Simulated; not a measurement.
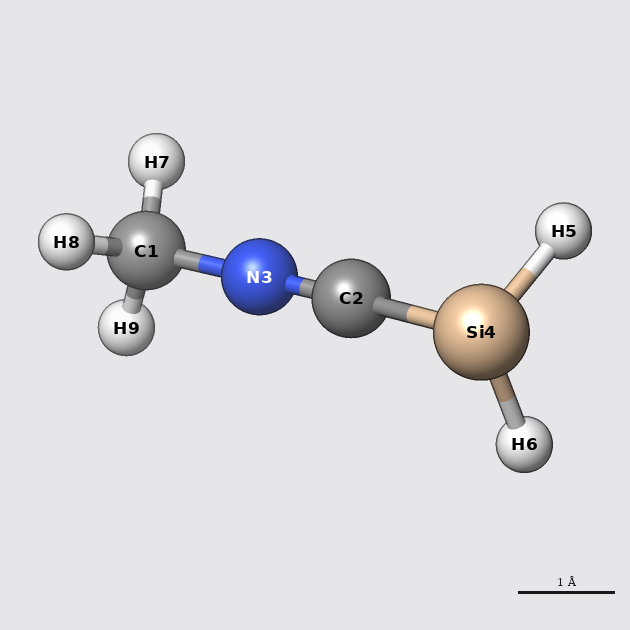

Numbered structure. Computed geometry: PBE0-D4/def2-TZVP optimisation. No frequency run is at hand to confirm it as a minimum.

What are the angles N3–C1–H8, N3–C1–H7, N3–C2–Si4, C1–N3–C2, C2–Si4–H5?

| angle | degrees |
| --- | --- |
| N3–C1–H8 | 110.3 |
| N3–C1–H7 | 109.6 |
| N3–C2–Si4 | 170.3 |
| C1–N3–C2 | 177.9 |
| C2–Si4–H5 | 89.8 |

Timing: the PBE0-D4/def2-TZVP run behind this (9 atoms in its input) took 43 s (wall time) on 2 threads of Arm Neoverse V1. The host was shared, and the program was a development build.
